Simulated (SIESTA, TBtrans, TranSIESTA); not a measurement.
**Transport through Au(111) with the stacking steps - -**

A study of how the conductance of Au(111) with the stacking steps - - changes with the level of theory. The current runs along the third cell vector; the first and last atoms are layers of the leads.

Calculated with SIESTA 5.4.2, TranSIESTA 5.4.2 and TBtrans 5.4.2; PBE, numerical atomic orbitals (DZP), PseudoDojo norm-conserving files converted to PSML; other levels are named step by step, in the first sound run; inputs show where later runs differ.

### Step 1. Starting point

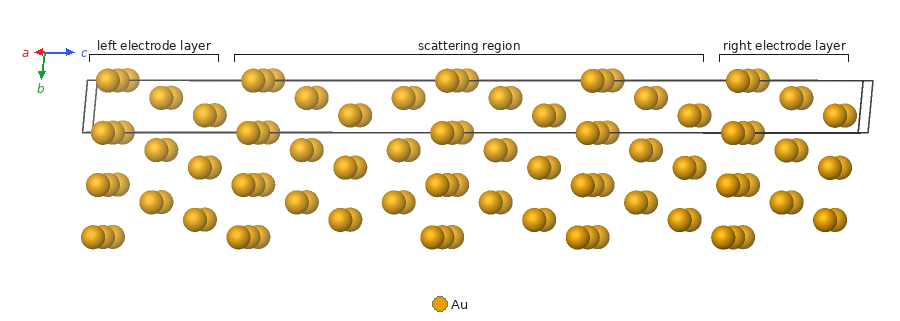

The cell as given, from the side, with the c axis across the page (gold orange). 2×3×1 cells are drawn. Some periodic images of atoms are drawn too.

The cell holds 16 atoms: 16 Au. Its edges and angles: a = 2.949 Å, b = 2.949 Å, c = 38.521 Å, α = 90.0°, β = 90.0°, γ = 60.0°. Regions: left electrode layer, 3 atoms (3 Au); scattering region, 10 atoms (10 Au); right electrode layer, 3 atoms (3 Au). The structure's axis is c.

Structure file:

```xyz
16
Lattice="2.9486 0.0000 0.0000 1.4743 2.5536 0.0000 0.0000 0.0000 38.5208" Properties=species:S:1:pos:R:3 pbc="T T T"
Au    0.0000    0.0000    1.2038
Au    1.4743    0.8512    3.6113
Au    2.9486    1.7024    6.0189
Au    0.0000    0.0000    8.4264
Au    1.4743    0.8512   10.8340
Au    2.9486    1.7024   13.2415
Au    1.4743    0.8512   15.6491
Au    0.0000    0.0000   18.0566
Au    1.4743    0.8512   20.4642
Au    2.9486    1.7024   22.8717
Au    0.0000    0.0000   25.2793
Au    1.4743    0.8512   27.6868
Au    2.9486    1.7024   30.0944
Au    0.0000    0.0000   32.5019
Au    1.4743    0.8512   34.9095
Au    2.9486    1.7024   37.3170
```

### Step 2. The electrode

The half-infinite leads enter through self-energies, which come from the Hamiltonian of one bulk principal layer. This run also gives the lead's Fermi level, to which the junction is matched.

File ELEC.fdf:

```
SystemLabel ELEC
NumberOfAtoms 3
NumberOfSpecies 1
%block ChemicalSpeciesLabel
  1 79 Au
%endblock ChemicalSpeciesLabel
LatticeConstant 1.0 Ang
%block LatticeVectors
  2.948635 0.000000 0.000000
  1.474318 2.553593 0.000000
  0.000000 0.000000 7.222652
%endblock LatticeVectors
AtomicCoordinatesFormat Ang
%block AtomicCoordinatesAndAtomicSpecies
  0.000000 0.000000 1.203775 1
  1.474318 0.851198 3.611326 1
  2.948635 1.702395 6.018877 1
%endblock AtomicCoordinatesAndAtomicSpecies
XC.Functional GGA
XC.Authors PBE
PAO.BasisSize DZP
PAO.EnergyShift 0.01 Ry
PAO.SplitNorm 0.15
Mesh.Cutoff 300 Ry
ElectronicTemperature 300 K
Spin non-polarized
MaxSCFIterations 200
SCF.MustConverge true
SCF.DM.Tolerance 0.0001
SCF.H.Tolerance 0.001 eV
SCF.Mixer.Method Pulay
SCF.Mixer.Weight 0.05
SCF.Mixer.History 10
WriteMullikenPop 1
%block kgrid.MonkhorstPack
  10 0 0 0.0
  0 10 0 0.0
  0 0 14 0.0
%endblock kgrid.MonkhorstPack
Diag.ParallelOverK true
TS.HS.Save true
TS.DE.Save true
```

Run with:

```bash
$ OMP_NUM_THREADS=1 mpirun -n 4 siesta ELEC.fdf > dzp.lead.out
```

What it wrote:

```text
[set-up: chosen lines alone; mixer, timer, moment and ruler lines and repeats of a warning are left out throughout]
                           *  WELCOME TO SIESTA  *
reinit: Reading from file ELEC.fdf
reinit: System Label: ELEC
Semicore shell(s) with  8 electrons included in the valence for Au
%block PAO.Basis                 # Define Basis set
# WARNING: This information might be incomplete!
Au                    5                    # Species label, number of l-shells
 n=5   0   1                         # n, l, Nzeta
   2.437
   1.000
 n=6   0   2                         # n, l, Nzeta
   6.130      4.444
   1.000      1.000
 n=5   1   1                         # n, l, Nzeta
   2.867
   1.000
 n=6   1   1                         # n, l, Nzeta
   6.130
   1.000
 n=5   2   2                         # n, l, Nzeta
   4.668      3.122
   1.000      1.000
%endblock PAO.Basis
siesta: System type = bulk
initatomlists: Number of atoms, orbitals, and projectors:      3    57    75
redata: Spin configuration                          = none
redata: Mesh Cutoff                                 =   300.0000 Ry
redata: Max. number of SCF Iter                     =      200
Total number of electrons:    57.000000
siesta: k-grid: Number of k-points = 760
Attempting to read DM from file... Failed...
InitMesh: MESH = 30 x 30 x 80 = 72000
InitMesh: Mesh cutoff (required, used) =   300.000   339.069 Ry
[...]
iscf     Eharris(eV)        E_KS(eV)     FreeEng(eV)     dDmax    Ef(eV) dHmax(eV)
   scf:    1   -12069.544115   -12084.332703   -12084.337711  1.795386  0.643170 12.004225
   scf:    2   -12088.711014   -12086.561812   -12086.566583  0.102107  0.366677 10.622071
   scf:    3   -12097.850610   -12094.424525   -12094.426389  0.656159 -1.478472  0.139268
   scf:    4   -12094.395032   -12094.412785   -12094.414698  0.021450 -1.556364  0.293186
   scf:    5   -12094.431413   -12094.425797   -12094.427629  0.021847 -1.604208  0.020069
   scf:    6   -12094.425604   -12094.425710   -12094.427544  0.001255 -1.597349  0.022590
   scf:    7   -12094.425961   -12094.425860   -12094.427696  0.001782 -1.590698  0.007348
mix: Pulay -- inversion failed, > SVD [rank/size] 3 / 6
   scf:    8   -12094.425867   -12094.425864   -12094.427700  0.000396 -1.591829  0.000375
   scf:    9   -12094.425864   -12094.425864   -12094.427700  0.000023 -1.591833  0.000225
SCF Convergence by DM+H criterion
max |DM_out - DM_in|         :     0.0000228935
max |H_out - H_in|      (eV) :     0.0002246150
SCF cycle converged after 9 iterations
[...]
siesta: E_KS(eV) =           -12094.4259
[...]
Max    0.007491    constrained
[...]
siesta: Final energy (eV):
siesta:  Band Struct. =   -1877.687338
siesta:       Kinetic =    3465.732818
siesta:       Hartree =    2219.929076
siesta:         Edftu =       0.000000
siesta:       Eso     =       0.000000
siesta:    Ext. field =       0.000000
siesta:         Exch. =   -2001.146018
siesta:         Corr. =    -123.742737
siesta:     Bulk bias =       0.000000
siesta:   Exch.-corr. =   -2124.888755
siesta:  Ion-electron =   -8258.581048
siesta:       Ion-ion =   -7396.617955
siesta:       Ekinion =       0.000000
siesta: D3 dispersion =       0.000000
siesta:         Total =  -12094.425864
siesta:         Fermi =      -1.591833
[...]
WARNING: BASIS_ENTHALPY and BASIS_HARRIS_ENTHALPY files are deprecated. They will be removed in future releases.
[...]
Mulliken Atomic Populations:
Atom #   charge [q] valence [e]  Species
     1    -0.000013   19.000013  Au
     2     0.000027   18.999973  Au
     3    -0.000013   19.000013  Au
--------------------
 Total    -0.000000
[...]
Job completed
Job completed
```

Run time: 7.3 s. Hardware: 4 MPI ranks of Arm Neoverse V1, shared host; peak memory 0.63 GiB.

This step gave:

```
free energy                                    : -12094.4277 eV
Fermi energy                                   : -1.592 eV
orbitals                                       : 57
largest coupling past the next principal layer : 0 eV
```

SIESTA lists orbital radii in bohr. The longest on the lead's atoms, 6.13 bohr, is 3.24 Å, so two such orbitals overlap up to 6.49 Å; the nearest atoms of layers two apart are 9.78 Å apart. The projectors of the pseudopotentials let the Hamiltonian reach a little farther than the overlap.

The open system couples each principal layer to its neighbours alone. The stored Hamiltonian has no element past the next layer.

### Step 3. Self-consistent junction, 0 V, case PBE, DZP

This step: PBE, numerical atomic orbitals (DZP), PseudoDojo norm-conserving files converted to PSML; open system by non-equilibrium Green functions (TranSIESTA 5.4.2).

The scattering region is made self-consistent with the leads attached; the density comes from a contour in the complex plane, and the charge is free to flow in or out.

File DEV.fdf:

```
SystemLabel DEV
NumberOfAtoms 16
NumberOfSpecies 1
%block ChemicalSpeciesLabel
  1 79 Au
%endblock ChemicalSpeciesLabel
LatticeConstant 1.0 Ang
%block LatticeVectors
  2.948635 0.000000 0.000000
  1.474318 2.553593 0.000000
  0.000000 0.000000 38.520810
%endblock LatticeVectors
AtomicCoordinatesFormat Ang
%block AtomicCoordinatesAndAtomicSpecies
  0.000000 0.000000 1.203775 1
  1.474318 0.851198 3.611326 1
  2.948635 1.702395 6.018877 1
  0.000000 0.000000 8.426427 1
  1.474318 0.851198 10.833978 1
  2.948635 1.702395 13.241528 1
  1.474318 0.851198 15.649079 1
  0.000000 0.000000 18.056630 1
  1.474318 0.851198 20.464180 1
  2.948635 1.702395 22.871731 1
  0.000000 0.000000 25.279282 1
  1.474318 0.851198 27.686832 1
  2.948635 1.702395 30.094383 1
  0.000000 0.000000 32.501933 1
  1.474318 0.851198 34.909484 1
  2.948635 1.702395 37.317035 1
%endblock AtomicCoordinatesAndAtomicSpecies
XC.Functional GGA
XC.Authors PBE
PAO.BasisSize DZP
PAO.EnergyShift 0.01 Ry
PAO.SplitNorm 0.15
Mesh.Cutoff 300 Ry
ElectronicTemperature 300 K
Spin non-polarized
MaxSCFIterations 200
SCF.MustConverge true
SCF.DM.Tolerance 0.002
SCF.H.Tolerance 0.03 eV
TS.SCF.DM.Tolerance 0.0001
TS.SCF.H.Tolerance 2.205e-04 Ry
SCF.Mixer.Method Pulay
SCF.Mixer.Weight 0.05
SCF.Mixer.History 10
WriteMullikenPop 1
%block kgrid.MonkhorstPack
  10 0 0 0.0
  0 10 0 0.0
  0 0 2 0.0
%endblock kgrid.MonkhorstPack
%block TS.Elecs
  Left
  Right
%endblock TS.Elecs
%block TS.Elec.Left
  HS ELEC.TSHS
  DM-init bulk
  chemical-potential Left
  semi-inf-direction -A3
  electrode-position 1
  bulk true
  Eta 0.0001 eV
  Out-of-core true
  tbt.Out-of-core false
%endblock TS.Elec.Left
%block TS.Elec.Right
  HS ELEC.TSHS
  DM-init bulk
  chemical-potential Right
  semi-inf-direction +A3
  electrode-position end -1
  bulk true
  Eta 0.0001 eV
  Out-of-core true
  tbt.Out-of-core false
%endblock TS.Elec.Right
%block TS.ChemPots
  Left
  Right
%endblock TS.ChemPots
%block TS.ChemPot.Left
  mu V/2
  contour.eq
    begin
      C-Left
      T-Left
    end
%endblock TS.ChemPot.Left
%block TS.Contour.C-Left
  part circle
  from -130.0 eV + V/2 to -10 kT + V/2
  points 40
  method g-legendre
%endblock TS.Contour.C-Left
%block TS.Contour.T-Left
  part tail
  from prev to inf
  points 10
  method g-fermi
%endblock TS.Contour.T-Left
%block TS.ChemPot.Right
  mu -V/2
  contour.eq
    begin
      C-Right
      T-Right
    end
%endblock TS.ChemPot.Right
%block TS.Contour.C-Right
  part circle
  from -130.0 eV - V/2 to -10 kT - V/2
  points 40
  method g-legendre
%endblock TS.Contour.C-Right
%block TS.Contour.T-Right
  part tail
  from prev to inf
  points 10
  method g-fermi
%endblock TS.Contour.T-Right
TS.Elecs.Neglect.Principal true
TS.Contours.Eq.Pole 2.5 eV
%block TS.Contours.nEq
  neq
%endblock TS.Contours.nEq
%block TS.Contour.nEq.neq
  part line
  from -|V|/2 - 5 kT to |V|/2 + 5 kT
  delta 0.02 eV
  method mid-rule
%endblock TS.Contour.nEq.neq
Diag.ParallelOverK true
SaveElectrostaticPotential true
DM.UseSaveDM true
SolutionMethod transiesta
TS.Voltage 0 eV
TS.SCF.dQ.Converge false
TS.Contours.nEq.Eta 0.005 eV
```

Run with:

```bash
$ OMP_NUM_THREADS=1 mpirun -n 4 siesta DEV.fdf > dzp.scf0.out
```

What it wrote:

```text
[set-up: chosen lines alone; mixer, timer, moment and ruler lines and repeats of a warning are left out throughout]
                           *  WELCOME TO SIESTA  *
reinit: Reading from file DEV.fdf
reinit: System Label: DEV
Semicore shell(s) with  8 electrons included in the valence for Au
# WARNING: This information might be incomplete!
siesta: System type = bulk
initatomlists: Number of atoms, orbitals, and projectors:     16   304   400
redata: Spin configuration                          = none
redata: Mesh Cutoff                                 =   300.0000 Ry
redata: Max. number of SCF Iter                     =      200
Total number of electrons:   304.000000
siesta: k-grid: Number of k-points = 116
Electrode: Left has very few k-points in the semi-infinite direction, at least 20 is recommended.
ts: Voltage                                         =    0.0000 Volts
ts: Electronic temperature                          =  300.000000 K
ts: Solution method                                 =    BTD
ts:           >> Electrodes <<
ts: >> Left
ts:   Semi-infinite direction for electrode         = negative wrt. E3
ts:   Chemical shift                                =    0.000000 eV
ts:   Electronic temperature                        =  300.000000 K
ts:   Bulk H, S in electrode region                 =    T
ts: >> Right
ts:   Semi-infinite direction for electrode         = positive wrt. E3
ts:   Chemical shift                                =    0.000000 eV
ts:   Electronic temperature                        =  300.000000 K
ts:   Bulk H, S in electrode region                 =    T
ts:            >> Residual contour <<
ts:    Number of poles                              =   16
ts:          >> Equilibrium contour <<
 Left principal cell is perfect!
 Right principal cell is perfect!
Attempting to read DM, EDM from TSDE file... Failed...
Attempting to read DM from file... Failed...
transiesta: Initialization run using siesta
InitMesh: MESH = 30 x 30 x 432 = 388800
InitMesh: Mesh cutoff (required, used) =   300.000   347.599 Ry
[...]
iscf     Eharris(eV)        E_KS(eV)     FreeEng(eV)     dDmax    Ef(eV) dHmax(eV)
   scf:    1   -64369.689937   -64449.368433   -64449.397304  1.852301  0.634908 15.336449
   scf:    2   -64365.116343   -64427.880406   -64427.901164  0.204974  0.447406117.105623
   scf:    3   -64429.330726   -64428.607472   -64428.628296  0.001223  0.444030116.009299
   scf:    4   -64483.927198   -64473.990273   -64474.011660  0.235825 -0.294458 24.411280
   scf:    5   -64444.803000   -64479.881767   -64479.897508  0.666399 -2.786876 87.228321
   scf:    6   -64505.193410   -64494.198221   -64494.211358  0.082590 -2.831279 55.406844
   scf:    7   -64506.621426   -64502.145886   -64502.158540  0.072306 -2.765008 21.633993
   scf:    8   -64503.694254   -64503.565691   -64503.578750  0.041352 -2.722135  1.041973
   scf:    9   -64503.543785   -64503.564246   -64503.577380  0.004175 -2.712691  1.763444
   scf:   10   -64501.971849   -64502.994539   -64503.008092  0.024438 -2.708830 13.801650
   scf:   11   -64503.610655   -64503.529558   -64503.542297  0.033612 -2.830687  2.539780
   scf:   12   -64501.874722   -64503.055932   -64503.068634  0.026913 -2.818268 13.059151
   scf:   13   -64503.695705   -64503.567008   -64503.579918  0.026876 -2.804233  1.841157
   scf:   14   -64503.535389   -64503.572051   -64503.585015  0.006314 -2.811956  1.871287
   scf:   15   -64503.579255   -64503.576118   -64503.589023  0.003816 -2.844950  1.436530
   scf:   16   -64503.471888   -64503.552981   -64503.565766  0.015056 -2.862768  2.960704
   scf:   17   -64503.591948   -64503.578423   -64503.591259  0.006903 -2.859046  1.070237
   scf:   18   -64503.577657   -64503.581563   -64503.594447  0.005621 -2.855477  0.425899
   scf:   19   -64503.582251   -64503.582131   -64503.595006  0.001344 -2.857266  0.043870
   scf:   20   -64503.582142   -64503.582138   -64503.595011  0.000073 -2.858377  0.015807
SCF Convergence by DM+H criterion
max |DM_out - DM_in|         :     0.0000725532
max |H_out - H_in|      (eV) :     0.0158065789
SCF cycle converged after 20 iterations
[...]
*  WELCOME TO TRANSIESTA  *
[...]
transiesta: Initializing bulk DM in electrodes.
[...]
transiesta: Charge distribution, target =    304.00000
Total charge                  [Q]  :    303.99930
Device                        [D]  :    189.57954
Left                          [E1] :    56.57919
Left                 / device [C1] :     0.42055
Right                         [E2] :    56.57919
Right                / device [C2] :     0.42003
Other                         [O]  :      0.42081
Excess charge                [dQ]  : -7.02146E-04
ts-q:         D        E1        C1        E2        C2         dQ
ts-q:   189.609    56.579     0.429    56.579     0.428  0.444E-01
[...]
iscf     Eharris(eV)        E_KS(eV)     FreeEng(eV)     dDmax    Ef(eV) dHmax(eV)
ts-scf:    1   -71833.724024   -71833.458878   -71833.458878  0.005479 -2.858377  1.380810
ts-q:   189.438    56.579     0.408    56.579     0.424 -0.151E+00
ts-scf:    2   -71830.510184   -71832.597715   -71832.597715  0.031388 -2.858377  8.283776
ts-q:   189.577    56.579     0.424    56.579     0.421  0.170E-02
ts-scf:    3   -71833.777089   -71833.249692   -71833.249692  0.024483 -2.858377  0.677331
ts-q:   189.580    56.579     0.423    56.579     0.424  0.649E-02
ts-scf:    4   -71833.327234   -71833.287259   -71833.287259  0.003963 -2.858377  0.240707
ts-q:   189.578    56.579     0.424    56.579     0.423  0.408E-02
ts-scf:    5   -71833.276348   -71833.283451   -71833.283451  0.000663 -2.858377  0.063871
ts-q:   189.577    56.579     0.423    56.579     0.423  0.242E-02
ts-scf:    6   -71833.252442   -71833.269009   -71833.269009  0.000473 -2.858377  0.024236
ts-q:   189.577    56.579     0.423    56.579     0.423  0.188E-02
ts-scf:    7   -71833.254919   -71833.262311   -71833.262311  0.000192 -2.858377  0.016800
ts-q:   189.577    56.579     0.423    56.579     0.423  0.171E-02
ts-scf:    8   -71833.251067   -71833.256796   -71833.256796  0.000183 -2.858377  0.009456
ts-q:   189.577    56.579     0.423    56.579     0.422  0.160E-02
ts-scf:    9   -71833.249399   -71833.253172   -71833.253172  0.000242 -2.858377  0.006825
ts-q:   189.577    56.579     0.423    56.579     0.422  0.148E-02
ts-scf:   10   -71833.253221   -71833.253268   -71833.253268  0.000134 -2.858377  0.006022
ts-q:   189.578    56.579     0.423    56.579     0.422  0.174E-02
ts-scf:   11   -71833.255681   -71833.254312   -71833.254312  0.000121 -2.858377  0.010997
ts-q:   189.577    56.579     0.423    56.579     0.422  0.163E-02
ts-scf:   12   -71833.254223   -71833.254341   -71833.254341  0.000033 -2.858377  0.001728
SCF Convergence by DM+H criterion
max |DM_out - DM_in|         :     0.0000328213
max |H_out - H_in|      (eV) :     0.0017275353
     Q(TS) - Q(dev)          :     0.0016258242
SCF cycle converged after 12 iterations
[...]
siesta: E_KS(eV) =           -64503.6256
[...]
Max    0.035933    constrained
[...]
Max    0.035933    constrained
[...]
transiesta: Charge distribution, target =    304.00000
Total charge                  [Q]  :    304.00163
Device                        [D]  :    189.57742
Left                          [E1] :    56.57919
Left                 / device [C1] :     0.42261
Right                         [E2] :    56.57919
Right                / device [C2] :     0.42241
Other                         [O]  :      0.42081
Excess charge                [dQ]  :  1.62582E-03
[...]
siesta: Final energy (eV):
siesta:  Band Struct. =  -10400.499486
siesta:       Kinetic =   18484.158386
siesta:       Hartree =   11453.729344
siesta:         Edftu =       0.000000
siesta:       Eso     =       0.000000
siesta:    Ext. field =       0.000000
siesta:         Exch. =  -10672.854051
siesta:         Corr. =    -659.961407
siesta:     Bulk bias =       0.000000
siesta:   Exch.-corr. =  -11332.815458
siesta:  Ion-electron =  -43660.291405
siesta:       Ion-ion =  -39448.406442
siesta:       Ekinion =       0.000000
siesta: D3 dispersion =       0.000000
siesta:         Total =  -64503.625574
ts:         E-dN  =       0.000000
ts:     Band Stru =   -6499.460170
ts:       Kinetic =   11559.128788
ts:      Ion-elec =  -44064.890574
ts:         Total =  -71833.254341
siesta:         Fermi =      -2.858377
[...]
WARNING: BASIS_ENTHALPY and BASIS_HARRIS_ENTHALPY files are deprecated. They will be removed in future releases.
[...]
Mulliken Atomic Populations:
Atom #   charge [q] valence [e]  Species
     1    -0.000013   19.000013  Au
     2     0.000001   18.999999  Au
     3    -0.000885   19.000885  Au
     4     0.000371   18.999629  Au
     5     0.006100   18.993900  Au
     6    -0.012568   19.012568  Au
     7     0.012644   18.987356  Au
     8    -0.012547   19.012547  Au
     9     0.006101   18.993899  Au
    10    -0.000121   19.000121  Au
    11    -0.000286   19.000286  Au
    12    -0.000038   19.000038  Au
    13     0.000415   18.999585  Au
    14    -0.000791   19.000791  Au
    15     0.000006   18.999994  Au
    16    -0.000013   19.000013  Au
--------------------
 Total    -0.001626
[...]
Job completed
Job completed
```

Run time: 2.2 min. Hardware: 4 MPI ranks; peak memory 0.85 GiB.

This step gave:

```
orbitals                         : 304
excess charge of the open region : 0.00163 e
```

The open region is not held to a fixed charge; it ends 0.0016 electron over neutrality, which is small.

(Continued in part 2 of 3.)

[Logs are printed without paths, hosts, clocks, repeated set-up lines and the standing remarks that a program may print on its own settings, such as how far it seeks lower states.]

[Hosts, paths, dates, database ids (printed as entryN), source tags and the programs' standing remarks are cut or masked in the printed files.]

[The hand estimate by Mott's formula is printed only where it lies within 25 % of the full integral.]
